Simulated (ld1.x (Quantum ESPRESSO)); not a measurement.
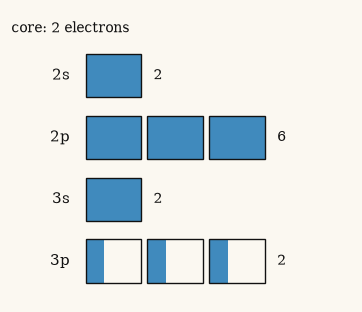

The valence shells of the reference configuration: a box for each of the 2l + 1 orbitals, shaded by the share of the shell that is filled, with the electron count at the right.

# Pseudopotential generation for Si (part 1 of 2)

Silicon (Si, Z = 14), core [He], reference valence 2s2 2p6 3s2 3p2, valence charge 12. Computed at this level: TM potential, PBEsol, fully relativistic, made with ld1.x (Quantum ESPRESSO) 7.5.

### The program's output
```
     Program LD1 v.7.5
     --------------------------- All-electron run ----------------------------

     Si
     dirac relativistic calculation

     atomic number is 14.00
     dft =PBESOL   lsd =0 sic =0 latt =0  beta=0.20 tr2=1.0E-14
     Exchange-correlation= PBESOL
                           (   1   4  10   8   0   0   0)
     mesh =1141 r(mesh) = 100.57892 a.u. xmin = -7.00 dx = 0.01250
     1 Ry =  13.60569312 eV, c = 137.03599908

     n l j   nl                  e(Ry)          e(Ha)          e(eV)
     Spin orbit split results
     1 0 0.5 1S 1( 2.00)      -130.9893       -65.4947     -1782.2007
     2 0 0.5 2S 1( 2.00)       -10.2248        -5.1124      -139.1157
     2 1 0.5 2P 1( 2.00)        -7.0443        -3.5221       -95.8424
     2 1 1.5 2P 1( 4.00)        -6.9968        -3.4984       -95.1965
     3 0 0.5 3S 1( 2.00)        -0.7914        -0.3957       -10.7681
     3 1 0.5 3P 1( 0.67)        -0.2997        -0.1499        -4.0780
     3 1 1.5 3P 1( 1.33)        -0.2974        -0.1487        -4.0464
     Averaged results
     1 0     1S 1( 2.00)      -130.9893       -65.4947     -1782.2007
     2 0     2S 1( 2.00)       -10.2248        -5.1124      -139.1157
     2 1     2P 1( 6.00)        -7.0126        -3.5063       -95.4118
     3 0     3S 1( 2.00)        -0.7914        -0.3957       -10.7681
     3 1     3P 1( 2.00)        -0.2982        -0.1491        -4.0569

     final scf error:  8.5E-16 reached in  26 iterations

     Etot =    -578.598825 Ry,    -289.299412 Ha,   -7872.238048 eV

     Ekin =     580.149409 Ry,     290.074704 Ha,    7893.334824 eV
     Encl =   -1382.700925 Ry,    -691.350462 Ha,  -18812.604465 eV
     Eh   =     264.143076 Ry,     132.071538 Ha,    3593.849635 eV
     Exc  =     -40.190385 Ry,     -20.095192 Ha,    -546.818041 eV

     normalization and overlap integrals

     s(1S/1S) =  1.000000  <r> =   0.1114  <r2> =    0.0167  r(max) =   0.0723
     s(2S/2S) =  1.000000  <r> =   0.5687  <r2> =    0.3868  r(max) =   0.4543
     s(2P/2P) =  1.000000  <r> =   0.5365  <r2> =    0.3636  r(max) =   0.3861
     s(2P/2P) =  1.000000  <r> =   0.5388  <r2> =    0.3665  r(max) =   0.3861
     s(3S/3S) =  1.000000  <r> =   2.1657  <r2> =    5.4673  r(max) =   1.7967
     s(3P/3P) =  1.000000  <r> =   2.7843  <r2> =    9.3308  r(max) =   2.1672
     s(3P/3P) =  1.000000  <r> =   2.7937  <r2> =    9.3939  r(max) =   2.1672

     ------------------------ End of All-electron run ------------------------

     --------------------- Generating NC pseudopotential ---------------------

      Generating local pot.: lloc=1, j= 0.50, matching radius rcloc =   0.6000

      Generating local pot.: lloc=1, j= 1.50, matching radius rcloc =   0.6000

      Computing core charge for nlcc:

       r > 0.16 : true rho core
       r < 0.16 : rho core = a sin(br)/r    a=  70.86  b=  15.71

      Integrated core pseudo-charge :   5.14

     Fully relativistic calculation: |psi|^2

     Wfc 2S LC norm =  0.99965227 SC norm =  0.00033470 missing  0.00001303

      Wfc   2S  rcut= 0.749  Using Troullier-Martins method

     ------------------- End of pseudopotential generation -------------------

     --------------------------- All-electron run ----------------------------

     Si
     dirac relativistic calculation

     atomic number is 14.00
     dft =PBESOL   lsd =0 sic =0 latt =0  beta=0.20 tr2=1.0E-14
     Exchange-correlation= PBESOL
                           (   1   4  10   8   0   0   0)
     mesh =1141 r(mesh) = 100.57892 a.u. xmin = -7.00 dx = 0.01250
     1 Ry =  13.60569312 eV, c = 137.03599908

     n l j   nl                  e(Ry)          e(Ha)          e(eV)
     Spin orbit split results
     1 0 0.5 1S 1( 2.00)      -130.9893       -65.4947     -1782.2007
     2 0 0.5 2S 1( 2.00)       -10.2248        -5.1124      -139.1157
     2 1 0.5 2P 1( 2.00)        -7.0443        -3.5221       -95.8424
     2 1 1.5 2P 1( 4.00)        -6.9968        -3.4984       -95.1965
     3 0 0.5 3S 1( 2.00)        -0.7914        -0.3957       -10.7681
     3 1 0.5 3P 1( 0.67)        -0.2997        -0.1499        -4.0780
     3 1 1.5 3P 1( 1.33)        -0.2974        -0.1487        -4.0464
     Averaged results
     1 0     1S 1( 2.00)      -130.9893       -65.4947     -1782.2007
     2 0     2S 1( 2.00)       -10.2248        -5.1124      -139.1157
     2 1     2P 1( 6.00)        -7.0126        -3.5063       -95.4118
     3 0     3S 1( 2.00)        -0.7914        -0.3957       -10.7681
     3 1     3P 1( 2.00)        -0.2982        -0.1491        -4.0569

     final scf error:  8.5E-16 reached in  26 iterations

     Etot =    -578.598825 Ry,    -289.299412 Ha,   -7872.238048 eV

     Ekin =     580.149409 Ry,     290.074704 Ha,    7893.334824 eV
     Encl =   -1382.700925 Ry,    -691.350462 Ha,  -18812.604465 eV
     Eh   =     264.143076 Ry,     132.071538 Ha,    3593.849635 eV
     Exc  =     -40.190385 Ry,     -20.095192 Ha,    -546.818041 eV

     normalization and overlap integrals

     s(1S/1S) =  1.000000  <r> =   0.1114  <r2> =    0.0167  r(max) =   0.0723
     s(2S/2S) =  1.000000  <r> =   0.5687  <r2> =    0.3868  r(max) =   0.4543
     s(2P/2P) =  1.000000  <r> =   0.5365  <r2> =    0.3636  r(max) =   0.3861
     s(2P/2P) =  1.000000  <r> =   0.5388  <r2> =    0.3665  r(max) =   0.3861
     s(3S/3S) =  1.000000  <r> =   2.1657  <r2> =    5.4673  r(max) =   1.7967
     s(3P/3P) =  1.000000  <r> =   2.7843  <r2> =    9.3308  r(max) =   2.1672
     s(3P/3P) =  1.000000  <r> =   2.7937  <r2> =    9.3939  r(max) =   2.1672

     ------------------------ End of All-electron run ------------------------

     Computing logarithmic derivative in   0.85403
     Computing logarithmic derivative in   0.85403
     Computing the partial wave expansion
     R is outside the sphere for l=    0 j= 0.50
       no projector for channel:   1
       no projector for channel:   1

     ---------------------- Testing the pseudopotential ----------------------

     Si
     dirac relativistic calculation

     atomic number is 14.00   valence charge is 12.00
     dft =PBESOL   lsd =0 sic =0 latt =0  beta=0.20 tr2=1.0E-14
     mesh =1141 r(mesh) = 100.57892 xmin = -7.00 dx = 0.01250

     n l  j  nl             e AE (Ry)       e PS (Ry)    De AE-PS (Ry)
     1 0 0.5 2S   1( 2.00)      -10.22482      -10.22491        0.00009
     2 1 0.5 2P   1( 2.00)       -7.04429       -7.01282       -0.03147  !
     2 1 1.5 2P   1( 4.00)       -6.99681       -7.01282        0.01601  !
     2 0 0.5 3S   1( 2.00)       -0.79144       -0.79691        0.00547  !
     3 1 0.5 3P   1( 0.67)       -0.29973       -0.29562       -0.00411
     3 1 1.5 3P   1( 1.33)       -0.29740       -0.29562       -0.00179

     eps = 7.2E-15  iter = 15

     Etot =    -578.598825 Ry,    -289.299412 Ha,   -7872.238048 eV
     Etotps =  -211.804158 Ry,    -105.902079 Ha,   -2881.742383 eV

     Ekin =     155.328351 Ry,      77.664176 Ha,    2113.349883 eV
     Encl =    -501.478930 Ry,    -250.739465 Ha,   -6822.968436 eV
     Ehrt =     145.339990 Ry,      72.669995 Ha,    1977.451305 eV
     Ecxc =     -32.423330 Ry,     -16.211665 Ha,    -441.141875 eV
     (Ecc =      -7.817128 Ry,      -3.908564 Ha,    -106.357448 eV)
     Epseu=      21.429760 Ry,      10.714880 Ha,     291.566740 eV

     ---------------------- End of pseudopotential test ----------------------
```

### Output of the test run (extracts)
```
     ---------------------- Testing the pseudopotential ----------------------

     Si
     dirac relativistic calculation

     atomic number is 14.00   valence charge is 12.00
     dft =PBESOL   lsd =0 sic =0 latt =0  beta=0.20 tr2=1.0E-14
     mesh =1141 r(mesh) = 100.57892 xmin = -7.00 dx = 0.01250

     n l  j  nl             e AE (Ry)       e PS (Ry)    De AE-PS (Ry)
     1 0 0.5 2S   1( 2.00)      -10.22482      -10.22491        0.00009
     2 1 0.5 2P   1( 2.00)       -7.04429       -7.01282       -0.03147  !
     2 1 1.5 2P   1( 4.00)       -6.99681       -7.01282        0.01601  !
     2 0 0.5 3S   1( 2.00)       -0.79144       -0.79691        0.00547  !
     3 1 0.5 3P   1( 0.67)       -0.29973       -0.29562       -0.00411
     3 1 1.5 3P   1( 1.33)       -0.29740       -0.29562       -0.00179

     eps = 5.5E-15  iter = 16

     Etot =    -578.598825 Ry,    -289.299412 Ha,   -7872.238048 eV
     Etotps =  -211.804158 Ry,    -105.902079 Ha,   -2881.742383 eV

     Ekin =     155.328351 Ry,      77.664176 Ha,    2113.349880 eV
     Encl =    -501.478930 Ry,    -250.739465 Ha,   -6822.968434 eV
     Ehrt =     145.339990 Ry,      72.669995 Ha,    1977.451306 eV
     Ecxc =     -32.423330 Ry,     -16.211665 Ha,    -441.141875 eV
     (Ecc =      -7.817128 Ry,      -3.908564 Ha,    -106.357448 eV)
     Epseu=      21.429760 Ry,      10.714880 Ha,     291.566740 eV

     ---------------------- End of pseudopotential test ----------------------

     ---------------------- Testing the pseudopotential ----------------------

     Si
     dirac relativistic calculation

     atomic number is 14.00   valence charge is 12.00
     dft =PBESOL   lsd =0 sic =0 latt =0  beta=0.20 tr2=1.0E-14
     mesh =1141 r(mesh) = 100.57892 xmin = -7.00 dx = 0.01250

     n l  j  nl             e AE (Ry)       e PS (Ry)    De AE-PS (Ry)
     1 0 0.5 2S   1( 2.00)      -10.92245      -10.93179        0.00934  !
     2 1 0.5 2P   1( 2.00)       -7.74307       -7.72031       -0.02276  !
     2 1 1.5 2P   1( 4.00)       -7.69553       -7.72031        0.02478  !
     2 0 0.5 3S   1( 2.00)       -1.39545       -1.41945        0.02400  !
     3 1 0.5 3P   1( 0.33)       -0.85653       -0.87274        0.01621  !
     3 1 1.5 3P   1( 0.67)       -0.85349       -0.87274        0.01924  !

     eps = 3.0E-15  iter = 17

     Etot =    -578.031943 Ry,    -289.015971 Ha,   -7864.525227 eV
     Etotps =  -211.230108 Ry,    -105.615054 Ha,   -2873.932021 eV
     dEtot_ae =       0.566882 Ry
     dEtot_ps =       0.574051 Ry,   Delta E=      -0.007169 Ry

     Ekin =     154.409873 Ry,      77.204936 Ha,    2100.853347 eV
     Encl =    -492.937927 Ry,    -246.468963 Ha,   -6706.762158 eV
     Ehrt =     137.492145 Ry,      68.746073 Ha,    1870.675937 eV
     Ecxc =     -31.831433 Ry,     -15.915717 Ha,    -433.088710 eV
     (Ecc =      -7.817128 Ry,      -3.908564 Ha,    -106.357448 eV)
     Epseu=      21.637234 Ry,      10.818617 Ha,     294.389563 eV

     ---------------------- End of pseudopotential test ----------------------

     ---------------------- Testing the pseudopotential ----------------------

     Si
     dirac relativistic calculation

     atomic number is 14.00   valence charge is 12.00
     dft =PBESOL   lsd =0 sic =0 latt =0  beta=0.20 tr2=1.0E-14
     mesh =1141 r(mesh) = 100.57892 xmin = -7.00 dx = 0.01250

     n l  j  nl             e AE (Ry)       e PS (Ry)    De AE-PS (Ry)
     1 0 0.5 2S   1( 2.00)      -11.78967      -11.80124        0.01157  !
     2 1 0.5 2P   1( 2.00)       -8.61263       -8.59099       -0.02164  !
     2 1 1.5 2P   1( 4.00)       -8.56494       -8.59099        0.02604  !
     2 0 0.5 3S   1( 2.00)       -2.09383       -2.14632        0.05249  !
     3 1 0.5 3P   1( 0.00)       -1.50733       -1.55413        0.04680  !
     3 1 1.5 3P   1( 0.00)       -1.50350       -1.55413        0.05063  !

     eps = 2.8E-15  iter = 16

     Etot =    -576.858646 Ry,    -288.429323 Ha,   -7848.561709 eV
     Etotps =  -210.024213 Ry,    -105.012106 Ha,   -2857.524989 eV
     dEtot_ae =       1.740179 Ry
     dEtot_ps =       1.779946 Ry,   Delta E=      -0.039767 Ry

     Ekin =     152.786568 Ry,      76.393284 Ha,    2078.767162 eV
     Encl =    -482.279142 Ry,    -241.139571 Ha,   -6561.742007 eV
     Ehrt =     128.643680 Ry,      64.321840 Ha,    1750.286436 eV
     Ecxc =     -31.103071 Ry,     -15.551536 Ha,    -423.178846 eV
     (Ecc =      -7.817128 Ry,      -3.908564 Ha,    -106.357448 eV)
     Epseu=      21.927752 Ry,      10.963876 Ha,     298.342266 eV

     ---------------------- End of pseudopotential test ----------------------

     ---------------------- Testing the pseudopotential ----------------------

     Si
     dirac relativistic calculation

     atomic number is 14.00   valence charge is 12.00
     dft =PBESOL   lsd =0 sic =0 latt =0  beta=0.20 tr2=1.0E-14
     mesh =1141 r(mesh) = 100.57892 xmin = -7.00 dx = 0.01250

     n l  j  nl             e AE (Ry)       e PS (Ry)    De AE-PS (Ry)
     1 0 0.5 2S   1( 2.00)      -12.89735      -12.91184        0.01449  !
     2 1 0.5 2P   1( 2.00)       -9.72234       -9.70363       -0.01871  !
     2 1 1.5 2P   1( 4.00)       -9.67439       -9.70363        0.02924  !
     2 0 0.5 3S   1( 1.00)       -2.89262       -2.99985        0.10723  !
     3 1 0.5 3P   1( 0.00)       -2.25929       -2.35860        0.09931  !
     3 1 1.5 3P   1( 0.00)       -2.25452       -2.35860        0.10408  !

     eps = 4.4E-15  iter = 14

     Etot =    -574.367123 Ry,    -287.183562 Ha,   -7814.662816 eV
     Etotps =  -207.456080 Ry,    -103.728040 Ha,   -2822.583767 eV
     dEtot_ae =       4.231701 Ry
     dEtot_ps =       4.348078 Ry,   Delta E=      -0.116377 Ry

     Ekin =     151.816930 Ry,      75.908465 Ha,    2065.574564 eV
     Encl =    -468.464036 Ry,    -234.232018 Ha,   -6373.777917 eV
     Ehrt =     118.353522 Ry,      59.176761 Ha,    1610.281701 eV
     Ecxc =     -30.209385 Ry,     -15.104693 Ha,    -411.019627 eV
     (Ecc =      -7.817128 Ry,      -3.908564 Ha,    -106.357448 eV)
     Epseu=      21.046889 Ry,      10.523444 Ha,     286.357511 eV

     ---------------------- End of pseudopotential test ----------------------

     ---------------------- Testing the pseudopotential ----------------------

     Si
     dirac relativistic calculation

     atomic number is 14.00   valence charge is 12.00
     dft =PBESOL   lsd =0 sic =0 latt =0  beta=0.20 tr2=1.0E-14
     mesh =1141 r(mesh) = 100.57892 xmin = -7.00 dx = 0.01250

     n l  j  nl             e AE (Ry)       e PS (Ry)    De AE-PS (Ry)
     1 0 0.5 2S   1( 2.00)      -12.32612      -12.36394        0.03782  !
     2 1 0.5 2P   1( 1.67)       -9.23065       -9.21399       -0.01666  !
     2 1 1.5 2P   1( 3.33)       -9.17922       -9.21399        0.03477  !
     2 0 0.5 3S   1( 2.00)       -1.63402       -1.64947        0.01545  !
     3 1 0.5 3P   1( 0.67)       -1.03302       -1.03136       -0.00167
     3 1 1.5 3P   1( 1.33)       -1.02896       -1.03136        0.00240

     eps = 5.1E-15  iter = 23

     Etot =    -570.521840 Ry,    -285.260920 Ha,   -7762.345078 eV
     Etotps =  -203.715891 Ry,    -101.857946 Ha,   -2771.695902 eV
     dEtot_ae =       8.076984 Ry
     dEtot_ps =       8.088267 Ry,   Delta E=      -0.011283 Ry

     Ekin =     143.807969 Ry,      71.903985 Ha,    1956.607098 eV
     Encl =    -465.965536 Ry,    -232.982768 Ha,   -6339.784086 eV
     Ehrt =     125.135232 Ry,      62.567616 Ha,    1702.551569 eV
     Ecxc =     -30.295803 Ry,     -15.147901 Ha,    -412.195398 eV
     (Ecc =      -7.817128 Ry,      -3.908564 Ha,    -106.357448 eV)
     Epseu=      23.602246 Ry,      11.801123 Ha,     321.124915 eV

     ---------------------- End of pseudopotential test ----------------------

     ---------------------- Testing the pseudopotential ----------------------

     Si
     dirac relativistic calculation

     atomic number is 14.00   valence charge is 12.00
     dft =PBESOL   lsd =0 sic =0 latt =0  beta=0.20 tr2=1.0E-14
     mesh =1141 r(mesh) = 100.57892 xmin = -7.00 dx = 0.01250

     n l  j  nl             e AE (Ry)       e PS (Ry)    De AE-PS (Ry)
     1 0 0.5 2S   1( 2.00)      -10.46030      -10.45949       -0.00081
     2 1 0.5 2P   1( 2.00)       -7.27783       -7.24766       -0.03016  !
     2 1 1.5 2P   1( 4.00)       -7.23030       -7.24766        0.01737  !
     2 0 0.5 3S   1( 0.00)       -0.89547       -0.90350        0.00803  !
     3 1 0.5 3P   1( 1.33)       -0.38188       -0.37454       -0.00734  !
     3 1 1.5 3P   1( 2.67)       -0.37924       -0.37454       -0.00470

     eps = 7.8E-15  iter = 20

     Etot =    -577.589231 Ry,    -288.794616 Ha,   -7858.501832 eV
     Etotps =  -210.772726 Ry,    -105.386363 Ha,   -2867.709034 eV
     dEtot_ae =       1.009593 Ry
     dEtot_ps =       1.031432 Ry,   Delta E=      -0.021839 Ry

     Ekin =     157.303211 Ry,      78.651606 Ha,    2140.219221 eV
     Encl =    -498.537150 Ry,    -249.268575 Ha,   -6782.943468 eV
     Ehrt =     143.082881 Ry,      71.541441 Ha,    1946.741773 eV
     Ecxc =     -32.239436 Ry,     -16.119718 Ha,    -438.639877 eV
     (Ecc =      -7.817128 Ry,      -3.908564 Ha,    -106.357448 eV)
     Epseu=      19.617767 Ry,       9.808884 Ha,     266.913318 eV

     ---------------------- End of pseudopotential test ----------------------

     ---------------------- Testing the pseudopotential ----------------------

     Si
     dirac relativistic calculation

     atomic number is 14.00   valence charge is 12.00
     dft =PBESOL   lsd =0 sic =0 latt =0  beta=0.20 tr2=1.0E-14
     mesh =1141 r(mesh) = 100.57892 xmin = -7.00 dx = 0.01250

     n l  j  nl             e AE (Ry)       e PS (Ry)    De AE-PS (Ry)
     1 0 0.5 2S   1( 2.00)      -10.05574      -10.05256       -0.00318
     2 1 0.5 2P   1( 2.00)       -6.87506       -6.84040       -0.03466  !
     2 1 1.5 2P   1( 4.00)       -6.82760       -6.84040        0.01281  !
     2 0 0.5 3S   1( 2.00)       -0.63649       -0.63808        0.00159
     3 1 0.5 3P   1( 0.77)       -0.15804       -0.14956       -0.00848  !
     3 1 1.5 3P   1( 1.53)       -0.15592       -0.14956       -0.00636  !

     eps = 1.0E-14  iter = 22

     Etot =    -578.666685 Ry,    -289.333342 Ha,   -7873.161334 eV
     Etotps =  -211.870549 Ry,    -105.935274 Ha,   -2882.645666 eV
     dEtot_ae =      -0.067860 Ry
     dEtot_ps =      -0.066390 Ry,   Delta E=      -0.001470 Ry

     Ekin =     155.471201 Ry,      77.735601 Ha,    2115.293456 eV
     Encl =    -503.540671 Ry,    -251.770336 Ha,   -6851.019846 eV
     Ehrt =     147.373278 Ry,      73.686639 Ha,    2005.115600 eV
     Ecxc =     -32.562296 Ry,     -16.281148 Ha,    -443.032612 eV
     (Ecc =      -7.817128 Ry,      -3.908564 Ha,    -106.357448 eV)
     Epseu=      21.387939 Ry,      10.693970 Ha,     290.997737 eV

     ---------------------- End of pseudopotential test ----------------------

     ---------------------- Testing the pseudopotential ----------------------

     Si
     dirac relativistic calculation

     atomic number is 14.00   valence charge is 12.00
     dft =PBESOL   lsd =0 sic =0 latt =0  beta=0.20 tr2=1.0E-14
     mesh =1141 r(mesh) = 100.57892 xmin = -7.00 dx = 0.01250

     n l  j  nl             e AE (Ry)       e PS (Ry)    De AE-PS (Ry)
     1 0 0.5 2S   1( 2.00)      -11.03979      -11.05030        0.01051  !
     2 1 0.5 2P   1( 2.00)       -7.85931       -7.83894       -0.02037  !
     2 1 1.5 2P   1( 4.00)       -7.81174       -7.83894        0.02720  !
     2 0 0.5 3S   1( 1.00)       -1.44879       -1.47435        0.02557  !
     3 1 0.5 3P   1( 0.67)       -0.90286       -0.91694        0.01408  !
     3 1 1.5 3P   1( 1.33)       -0.89971       -0.91694        0.01723  !

     eps = 6.2E-15  iter = 16

     Etot =    -577.487397 Ry,    -288.743698 Ha,   -7857.116301 eV
     Etotps =  -210.677962 Ry,    -105.338981 Ha,   -2866.419700 eV
     dEtot_ae =       1.111428 Ry
     dEtot_ps =       1.126196 Ry,   Delta E=      -0.014768 Ry

     Ekin =     155.462958 Ry,      77.731479 Ha,    2115.181302 eV
     Encl =    -491.451378 Ry,    -245.725689 Ha,   -6686.536637 eV
     Ehrt =     136.374277 Ry,      68.187138 Ha,    1855.466562 eV
     Ecxc =     -31.735773 Ry,     -15.867886 Ha,    -431.787182 eV
     (Ecc =      -7.817128 Ry,      -3.908564 Ha,    -106.357448 eV)
     Epseu=      20.671953 Ry,      10.335977 Ha,     281.256255 eV

     ---------------------- End of pseudopotential test ----------------------
```

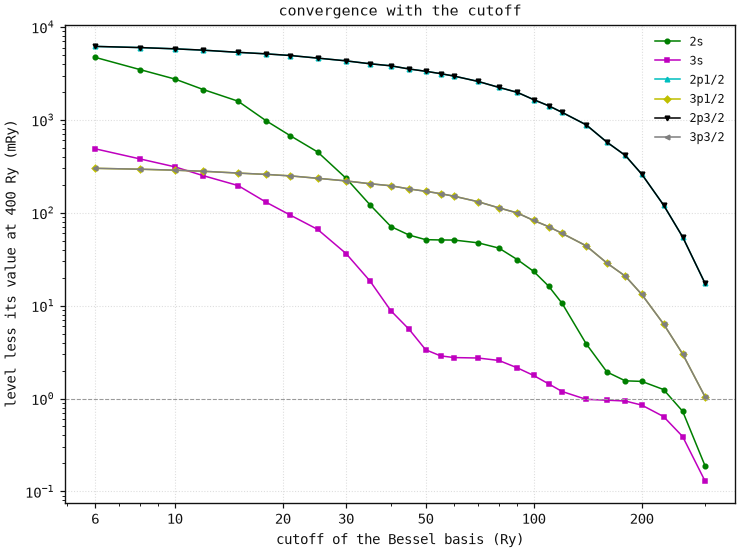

The pseudo-atom Hamiltonian at the reference potential is diagonalised in spherical Bessel functions (20 bohr box) up to the cutoff. Curves: distance of each valence level from its value at 400 Ry.

- Cutoffs from which each level stays within 1 mRy: 2s: 260 Ry; 3s: 140 Ry; 2p1/2: over 300 Ry; 3p1/2: over 300 Ry; 2p3/2: over 300 Ry; 3p3/2: over 300 Ry.
- Cutoffs for 10 and 1 mRy in the occupation-weighted sum of levels: over 300 Ry and over 300 Ry, on the ladder of cutoffs that was run. The potential isn't sound: the pseudo-atom misses its own reference levels by up to 0.43 eV.

(Continued in part 2.) Outcome of the run: generated; no spin-orbit splitting in 2p; the pseudo-atom misses its reference levels by up to 0.43 eV (2p).

Run time: the calculation behind this took 1.3 s on one thread (processor not recorded).
